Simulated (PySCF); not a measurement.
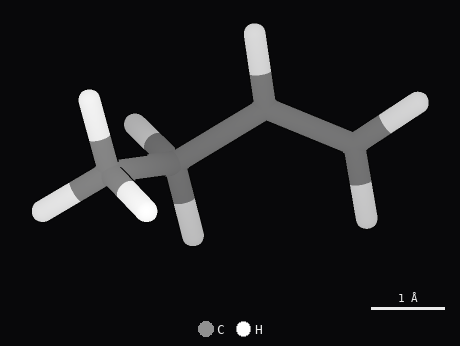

C4H8, before the relaxation. The picture is a stick view, seen at a tilt.

The start comes from GFN2-xTB.

Method: PBE0-D3(BJ)/def2-SVP geometry optimisation, gas phase (PySCF).

```xyz
12

C     1.8773    0.3011    0.5687
C     0.6712    0.6814    0.1930
C    -0.2505   -0.1374   -0.6533
C    -1.5398   -0.4679    0.0982
H     2.2888   -0.6490    0.2681
H     2.5082    0.9198    1.1843
H     0.2776    1.6390    0.5101
H    -0.5006    0.4248   -1.5578
H     0.2473   -1.0611   -0.9538
H    -1.3170   -1.0427    0.9943
H    -2.2084   -1.0527   -0.5293
H    -2.0530    0.4440    0.3955
```

### Predict the outcome.

H10 moves most after the best rigid fit: 0.053 Å. Largest moves by element: H 0.053 Å, C 0.033 Å. Near-neighbour distances that change, for instance: C1–H5 1.078 → 1.095 Å, C1–H6 1.077 → 1.093 Å, C1–C2 1.319 → 1.334 Å, C3–H8 1.094 → 1.105 Å. The energy falls by 0.99 kcal/mol in 4 geometry steps. Largest force component: 0.62 eV/Å at the start, 0.014 eV/Å at the end. The run took roughly 13 core-seconds on a shared host.

Final geometry:

```xyz
12

C     1.9088    0.3099    0.5659
C     0.6810    0.6757    0.1956
C    -0.2575   -0.1421   -0.6354
C    -1.5586   -0.4724    0.0904
H     2.3311   -0.6538    0.2619
H     2.5397    0.9571    1.1809
H     0.2983    1.6501    0.5287
H    -0.4942    0.4151   -1.5600
H     0.2459   -1.0696   -0.9543
H    -1.3652   -1.0637    0.9985
H    -2.2395   -1.0500   -0.5531
H    -2.0885    0.4429    0.3989
```

The end point in the same view:

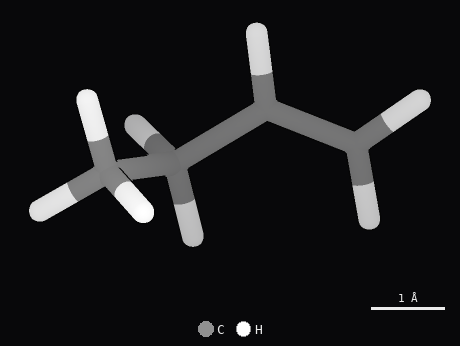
